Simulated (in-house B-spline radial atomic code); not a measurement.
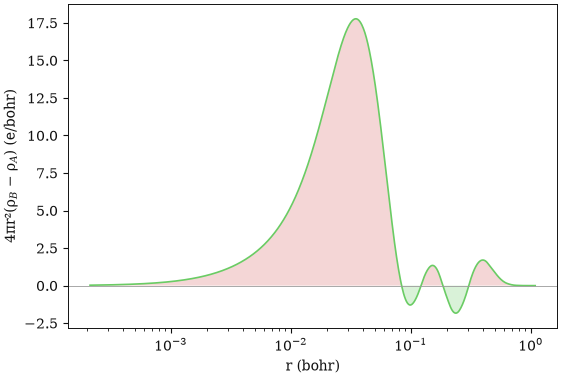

Two charge states of plutonium were computed: Pu⁵¹⁺ in [He] 2s2 2p5 3s2 3p6 3d10 4s1 4p6 4d9 (2p1/2: 1, 2p3/2: 4, 4d3/2: 3.6, 4d5/2: 5.4); Pu⁵⁰⁺ in [Ar] 3d10 4s2 4p5 4d9 (4p1/2: 1, 4p3/2: 4, 4d3/2: 3.6, 4d5/2: 5.4). Theory: Dirac-Hartree-Fock, average of configuration, Fermi nucleus, basis-set limit (computed with an in-house B-spline radial code).

The plot shows the radial density of run B less that of run A; on the logarithmic r axis, areas aren't charges.

> Assign A and B and describe the change of the density.

A is Pu⁵¹⁺ in [He] 2s2 2p5 3s2 3p6 3d10 4s1 4p6 4d9 (2p1/2: 1, 2p3/2: 4, 4d3/2: 3.6, 4d5/2: 5.4); B is Pu⁵⁰⁺ in [Ar] 3d10 4s2 4p5 4d9 (4p1/2: 1, 4p3/2: 4, 4d3/2: 3.6, 4d5/2: 5.4). B holds 1.2 electrons more than A where the difference is positive (most at r = 0.035 bohr) and 0.17 electrons fewer where it is negative (most at r = 0.24 bohr), a net change of +1. The energy of B less that of A is −25.07 keV.

Timing: of two timed runs behind this, the shorter took 0.54 s of wall time and the longer 0.55 s, on one thread (processor not recorded).
